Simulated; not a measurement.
# BClH5N: the cost of one run

All numbers below are computed with an electronic-structure code (RKS PBE0-D4/def2-SVP).

## (1) The starting structure

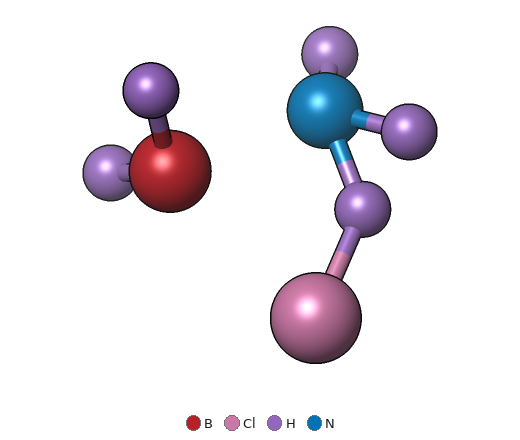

Start, viewed from a chosen angle; boron red, chlorine pink, hydrogen purple, nitrogen blue.

Structure file:

```xyz
8

B     0.0000    0.0000    0.0000
Cl    0.0000    0.0000    2.2100
H     1.0305    0.0000   -0.5950
H    -1.0305    0.0000   -0.5950
N     0.0773   -1.7539    0.5833
H    -0.4410   -2.5119    0.0539
H     0.6400   -2.0009    1.4471
H     0.0556   -1.2621    1.6502
```

## (2) Pulling towards end A

Springs on the bonds that form and break draw the guess towards this end; the thresholds are loose.

File input.yaml:

```yaml
crystal:
  periodic: [false, false, false]
  atoms:
    - { symbol: B, position_ang: [0.0, 0.0, 0.0] }
    - { symbol: Cl, position_ang: [0.0, 0.0, 2.21] }
    - { symbol: H, position_ang: [1.0305, 0.0, -0.595] }
    - { symbol: H, position_ang: [-1.0305, 0.0, -0.595] }
    - { symbol: "N", position_ang: [0.0773, -1.7539, 0.5833] }
    - { symbol: H, position_ang: [-0.441, -2.5119, 0.0539] }
    - { symbol: H, position_ang: [0.64, -2.0009, 1.4471] }
    - { symbol: H, position_ang: [0.0556, -1.2621, 1.6502] }
basis:
  gaussian: { orbitals: def2-SVP }
hamiltonian:
  xc: pbe0
  dispersion: d4
relax:
  f_tol: 0.15
  max_steps: 25
  restrain:
    - { distance: [0, 4], at: 2.75, k: 30.0 }
    - { distance: [7, 1], at: 2.57, k: 30.0 }
    - { distance: [0, 1], at: 1.86, k: 30.0 }
    - { distance: [7, 4], at: 1.06, k: 30.0 }
```

Started as:

```bash
dft run input.yaml --threads 1 --pin off --max-ram 2048MiB --backend cpu --events-out ev --progress --plain --runs-dir out
```

What time and memory should one allow on 1 thread of Arm Neoverse V1, shared host?

About 34 s, with a peak of 0.14 GiB.
